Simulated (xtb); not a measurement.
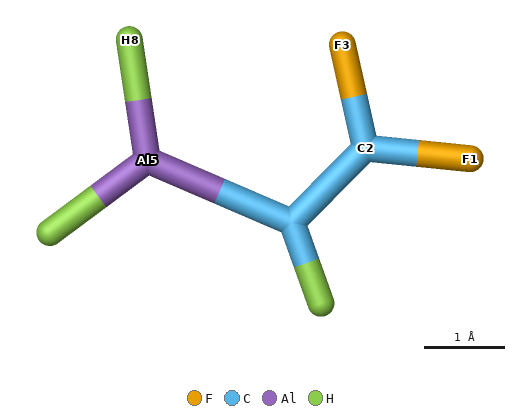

*The input geometry (stick view, seen on its broad side; atoms are numbered from 1 in the order of the input). Sticks mark near contacts.*

Bond lengths as drawn: Al–C 1.99 Å, Al–H 1.54 Å, C–C 1.32 Å, C–F 1.33 to 1.34 Å and C–H 1.09 Å.

**Geometry relaxation, with input and output: C₂H₃AlF₂ (part 1 of 2)**

C₂H₃AlF₂, SMILES FC(F)=[CH][AlH2], computed with GFN2-xTB, ALPB solvent furane (xtb 6.7.1 later snapshot).

The geometry comes from this level: GFN2-xTB.

The program's output
```
* xtb version 6.7.1
   ID    Z sym.   atoms
    1    9 F      1, 3
    2    6 C      2, 4
    3   13 Al     5
    4    1 H      6-8

           -------------------------------------------------
          |                Calculation Setup                |
           -------------------------------------------------

          program call               : xtb mol.xyz -u 0 --opt --alpb furane -P 1
          coordinate file            : mol.xyz
          omp threads                :                     1

           -------------------------------------------------
          |                 G F N 2 - x T B                 |
           -------------------------------------------------

      * Hamiltonian:
        H0-scaling (s, p, d)           1.850000    2.230000    2.230000
        zeta-weighting                 0.500000
      * Dispersion:
        s8                             2.700000
        a1                             0.520000
        a2                             5.000000
        s9                             5.000000
      * Repulsion:
        kExp                           1.500000    1.000000
        rExp                           1.000000
      * Coulomb:
        alpha                          2.000000
        third order                    shell-resolved
        anisotropic                    true
        a3                             3.000000
        a5                             4.000000
        cn-shift                       1.200000
        cn-exp                         4.000000
        max-rad                        5.000000

      * Solvation model:               ALPB
        Solvent                        furane
        Parameter file                 internal GFN2-xTB/ALPB
        Dielectric constant                2.9400E+00
        Reference state                gsolv [1 M gas/solution]
        Free energy shift                  1.9866E-03 Eh       1.2466E+00 kcal/mol
        Temperature                        2.9815E+02 K
        Density                            9.3600E-01 kg/L
        Solvent mass                       6.8070E+01 g/mol
        Interaction kernel             P16
        Born radius scaling (c1)           1.2887E+00
        Born radii integrator          GBOBC
        Born offset                        0.0000E+00 a0       0.0000E+00 AA
        H-bond correction              true
        Ion screening                  false
        Surface tension                    1.0000E-05 Eh       1.5569E+01 dyn/cm
        Grid points                               230 per atom

          ...................................................
          :                      SETUP                      :
          :.................................................:
          :  # basis functions                  29          :
          :  # atomic orbitals                  28          :
          :  # shells                           14          :
          :  # electrons                        28          :
          :  max. iterations                   250          :
          :  Hamiltonian                  GFN2-xTB          :
          :  restarted?                      false          :
          :  GBSA solvation                   true          :
          :  PC potential                    false          :
          :  electronic temp.          300.0000000     K    :
          :  accuracy                    1.0000000          :
          :  -> integral cutoff          0.2500000E+02      :
          :  -> integral neglect         0.1000000E-07      :
          :  -> SCF convergence          0.1000000E-05 Eh   :
          :  -> wf. convergence          0.1000000E-03 e    :
          :  Broyden damping             0.4000000          :
          :  net charge                          0          :
          :  unpaired electrons                  0          :
          ...................................................

 iter      E             dE          RMSdq      gap      omega  full diag
   1    -16.3058530 -0.163059E+02  0.197E+01    4.14       0.0  T
   2    -16.3844468 -0.785937E-01  0.127E+01    4.16       1.0  T
   3    -16.2741510  0.110296E+00  0.574E+00    4.68       1.0  T
   4    -16.4200738 -0.145923E+00  0.112E+00    4.08       1.0  T
   5    -16.4260594 -0.598563E-02  0.812E-01    4.12       1.0  T
   6    -16.4264268 -0.367367E-03  0.378E-01    4.19       1.0  T
   7    -16.4264944 -0.676268E-04  0.903E-02    4.22       1.0  T
   8    -16.4265086 -0.141383E-04  0.227E-02    4.23       1.6  T
   9    -16.4265090 -0.386692E-06  0.522E-03    4.23       6.8  T
  10    -16.4265090 -0.682133E-07  0.881E-04    4.23      40.2  T
  11    -16.4265090 -0.361631E-10  0.819E-04    4.23      43.2  T

   *** convergence criteria satisfied after 11 iterations ***

         #    Occupation            Energy/Eh            Energy/eV
      -------------------------------------------------------------
         1        2.0000           -0.8678229             -23.6147
       ...           ...                  ...                  ...
         8        2.0000           -0.5393025             -14.6752
         9        2.0000           -0.5333225             -14.5124
        10        2.0000           -0.5182066             -14.1011
        11        2.0000           -0.5018864             -13.6570
        12        2.0000           -0.4410794             -12.0024
        13        2.0000           -0.4283500             -11.6560
        14        2.0000           -0.4207572             -11.4494 (HOMO)
        15                         -0.2654299              -7.2227 (LUMO)
        16                         -0.2320878              -6.3154
        17                         -0.2105896              -5.7304
        18                         -0.1884827              -5.1289
        19                         -0.1488301              -4.0499
       ...                                ...                  ...
        28                          1.0520173              28.6268
      -------------------------------------------------------------
                  HL-Gap            0.1553274 Eh            4.2267 eV
             Fermi-level           -0.3430935 Eh           -9.3361 eV

 SCC (total)                   0 d,  0 h,  0 min,  0.003 sec
 SCC setup                      ...        0 min,  0.000 sec (  4.547%)
 Dispersion                     ...        0 min,  0.000 sec (  0.739%)
 classical contributions        ...        0 min,  0.000 sec (  0.148%)
 integral evaluation            ...        0 min,  0.000 sec ( 13.533%)
 iterations                     ...        0 min,  0.002 sec ( 55.239%)
 molecular gradient             ...        0 min,  0.001 sec ( 23.766%)
 printout                       ...        0 min,  0.000 sec (  1.768%)

         :::::::::::::::::::::::::::::::::::::::::::::::::::::
         ::                     SUMMARY                     ::
         :::::::::::::::::::::::::::::::::::::::::::::::::::::
         :: total energy             -16.311008517722 Eh    ::
         :: w/o Gsasa/hb/shift       -16.307217846219 Eh    ::
         :: gradient norm              0.007933784379 Eh/a0 ::
         :: HOMO-LUMO gap              4.226672846070 eV    ::
         ::.................................................::
         :: SCC energy               -16.426508140011 Eh    ::
         :: -> isotropic ES            0.047861608094 Eh    ::
         :: -> anisotropic ES          0.005475417594 Eh    ::
         :: -> anisotropic XC         -0.013943485456 Eh    ::
         :: -> dispersion             -0.003847488243 Eh    ::
         :: -> Gsolv                  -0.006392419144 Eh    ::
         ::    -> Gelec               -0.002601747641 Eh    ::
         ::    -> Gsasa               -0.005773689360 Eh    ::
         ::    -> Ghb                 -0.000003587065 Eh    ::
         ::    -> Gshift               0.001986604922 Eh    ::
         :: repulsion energy           0.115499622288 Eh    ::
         :: add. restraining           0.000000000000 Eh    ::
         :: total charge              -0.000000000000 e     ::
         :::::::::::::::::::::::::::::::::::::::::::::::::::::

      -----------------------------------------------------------
     |                   =====================                   |
     |                        A N C O P T                        |
     |                   =====================                   |
     |               Approximate Normal Coordinate               |
     |                Rational Function Optimizer                |
      -----------------------------------------------------------

          ...................................................
          :                      SETUP                      :
          :.................................................:
          :   optimization level            normal          :
          :   max. optcycles                   200          :
          :   ANC micro-cycles                  20          :
          :   degrees of freedom                18          :
          :.................................................:
          :   RF solver                   davidson          :
          :   write xtbopt.log                true          :
          :   linear?                        false          :
          :   energy convergence         0.5000000E-05 Eh   :
          :   grad. convergence          0.1000000E-02 Eh/α :
          :   maximum RF displ.          1.0000000          :
          :   Hlow (freq-cutoff)         0.1000000E-01      :
          :   Hmax (freq-cutoff)         5.0000000          :
          :   S6 in model hess.         20.0000000          :
          ...................................................

generating ANC from exact Hessian ...
Using Lindh-Hessian (1995)
 Shifting diagonal of input Hessian by    8.9017712789993455E-003
 Lowest  eigenvalues of input Hessian
    0.000000    0.000000    0.000000    0.000000    0.000000    0.000000
    0.010000    0.011400    0.014189    0.018533    0.020749    0.028247
    0.043305    0.098669    0.102883    0.134874    0.251874    0.336790
 Highest eigenvalues
    0.427958    0.464987    0.846610    1.087168    1.880289    2.107546

........................................................................
.............................. CYCLE    1 ..............................
........................................................................

 iter      E             dE          RMSdq      gap      omega  full diag
   1    -16.4265090 -0.164265E+02  0.180E-04    4.23       0.0  T
   2    -16.4265090 -0.319709E-10  0.712E-05    4.23     496.3  T
   3    -16.4265090 -0.425970E-11  0.573E-05    4.23     617.2  T
     SCC iter.                  ...        0 min,  0.001 sec
     gradient                   ...        0 min,  0.001 sec
 * total energy  :   -16.3110085 Eh     change       -0.1016392E-08 Eh
   gradient norm :     0.0079332 Eh/α   predicted     0.0000000E+00 (-100.00%)
   displ. norm   :     0.0263155 α      lambda       -0.5833656E-04
   maximum displ.:     0.0163080 α      in ANC's #5, #6, #3, ...

........................................................................
.............................. CYCLE    2 ..............................
........................................................................

 iter      E             dE          RMSdq      gap      omega  full diag
   1    -16.4260447 -0.164260E+02  0.114E-01    4.22       0.0  T
   2    -16.4260484 -0.367061E-05  0.853E-02    4.22       1.0  T
   3    -16.4260465  0.187872E-05  0.561E-02    4.22       1.0  T
   4    -16.4260510 -0.446418E-05  0.139E-02    4.23       2.5  T
   5    -16.4260518 -0.854264E-06  0.518E-03    4.22       6.8  T
   6    -16.4260518 -0.125265E-07  0.179E-03    4.22      19.8  T
   7    -16.4260518 -0.188234E-08  0.782E-04    4.22      45.2  T
   8    -16.4260518 -0.164782E-09  0.121E-04    4.22     291.2  T
     SCC iter.                  ...        0 min,  0.001 sec
     gradient                   ...        0 min,  0.001 sec
 * total energy  :   -16.3110517 Eh     change       -0.4318901E-04 Eh
   gradient norm :     0.0040686 Eh/α   predicted    -0.2918878E-04 ( -32.42%)
   displ. norm   :     0.0415543 α      lambda       -0.4101451E-04
   maximum displ.:     0.0234587 α      in ANC's #6, #3, #2, ...

........................................................................
.............................. CYCLE    3 ..............................
........................................................................

 iter      E             dE          RMSdq      gap      omega  full diag
   1    -16.4255235 -0.164255E+02  0.169E-01    4.22       0.0  T
   2    -16.4255404 -0.169389E-04  0.905E-02    4.22       1.0  T
   3    -16.4255381  0.233237E-05  0.616E-02    4.22       1.0  T
   4    -16.4255441 -0.599703E-05  0.328E-02    4.23       1.1  T
   5    -16.4255457 -0.156997E-05  0.411E-03    4.23       8.6  T
   6    -16.4255457 -0.512672E-08  0.249E-03    4.23      14.2  T
   7    -16.4255457 -0.590343E-08  0.892E-04    4.23      39.6  T
   8    -16.4255457 -0.133056E-09  0.144E-04    4.23     245.9  T
     SCC iter.                  ...        0 min,  0.001 sec
     gradient                   ...        0 min,  0.001 sec
 * total energy  :   -16.3110563 Eh     change       -0.4579094E-05 Eh
   gradient norm :     0.0018034 Eh/α   predicted    -0.2054389E-04 ( 348.65%)
   displ. norm   :     0.0646148 α      lambda       -0.4779873E-04
   maximum displ.:     0.0414080 α      in ANC's #2, #4, #3, ...

........................................................................
.............................. CYCLE    4 ..............................
........................................................................

 iter      E             dE          RMSdq      gap      omega  full diag
   1    -16.4251199 -0.164251E+02  0.361E-01    4.22       0.0  T
   2    -16.4251953 -0.753439E-04  0.162E-01    4.23       1.0  T
   3    -16.4251927  0.257250E-05  0.888E-02    4.23       1.0  T
   4    -16.4251883  0.443712E-05  0.571E-02    4.23       1.0  T
   5    -16.4251996 -0.113803E-04  0.519E-03    4.23       6.8  T
   6    -16.4251997 -0.615091E-08  0.129E-03    4.23      27.5  T
   7    -16.4251997 -0.906550E-09  0.765E-04    4.23      46.2  T
   8    -16.4251997 -0.248328E-09  0.111E-04    4.23     319.3  T
     SCC iter.                  ...        0 min,  0.001 sec
     gradient                   ...        0 min,  0.001 sec
 * total energy  :   -16.3110221 Eh     change        0.3414932E-04 Eh
   gradient norm :     0.0050282 Eh/α   predicted    -0.2394286E-04 (-170.11%)
   displ. norm   :     0.0302758 α      lambda       -0.6899713E-04
   maximum displ.:     0.0161684 α      in ANC's #2, #6, #3, ...

........................................................................
.............................. CYCLE    5 ..............................
........................................................................

 iter      E             dE          RMSdq      gap      omega  full diag
   1    -16.4256547 -0.164257E+02  0.144E-01    4.24       0.0  T
   2    -16.4256672 -0.125289E-04  0.695E-02    4.23       1.0  T
   3    -16.4256654  0.181468E-05  0.441E-02    4.23       1.0  T
   4    -16.4256696 -0.416012E-05  0.250E-02    4.23       1.4  T
   5    -16.4256705 -0.878852E-06  0.282E-03    4.23      12.5  T
   6    -16.4256705 -0.241091E-08  0.157E-03    4.23      22.5  T
   7    -16.4256705 -0.212220E-08  0.781E-04    4.23      45.3  T
   8    -16.4256705 -0.712070E-10  0.130E-04    4.23     271.1  T
     SCC iter.                  ...        0 min,  0.001 sec
     gradient                   ...        0 min,  0.001 sec
 * total energy  :   -16.3110668 Eh     change       -0.4462962E-04 Eh
   gradient norm :     0.0013895 Eh/α   predicted    -0.3453202E-04 ( -22.63%)
   displ. norm   :     0.0206114 α      lambda       -0.1271833E-04
   maximum displ.:     0.0157110 α      in ANC's #2, #4, #6, ...

........................................................................
.............................. CYCLE    6 ..............................
........................................................................

 iter      E             dE          RMSdq      gap      omega  full diag
   1    -16.4257291 -0.164257E+02  0.143E-01    4.23       0.0  T
   2    -16.4257402 -0.110707E-04  0.639E-02    4.23       1.0  T
   3    -16.4257402  0.487845E-08  0.347E-02    4.23       1.0  T
   4    -16.4257389  0.132987E-05  0.164E-02    4.23       2.2  T
   5    -16.4257405 -0.164275E-05  0.240E-03    4.23      14.7  T
   6    -16.4257405 -0.292367E-08  0.120E-03    4.23      29.4  T
   7    -16.4257405 -0.204995E-09  0.115E-04    4.23     308.7  T
   8    -16.4257405 -0.326850E-11  0.551E-05    4.23     641.6  T
     SCC iter.                  ...        0 min,  0.001 sec
     gradient                   ...        0 min,  0.001 sec
 * total energy  :   -16.3110715 Eh     change       -0.4773006E-05 Eh
   gradient norm :     0.0006683 Eh/α   predicted    -0.6359483E-05 (  33.24%)
   displ. norm   :     0.0086071 α      lambda       -0.2733232E-05
   maximum displ.:     0.0055623 α      in ANC's #2, #4, #3, ...

   *** GEOMETRY OPTIMIZATION CONVERGED AFTER 6 ITERATIONS ***
```

The xtb run behind this (8 atoms in its input) took 0.04 s on one thread of Arm Neoverse V2. Command: `xtb mol.xyz -u 0 --opt --alpb furane -P 1 | tee xtb.out`. The host was shared with other jobs.
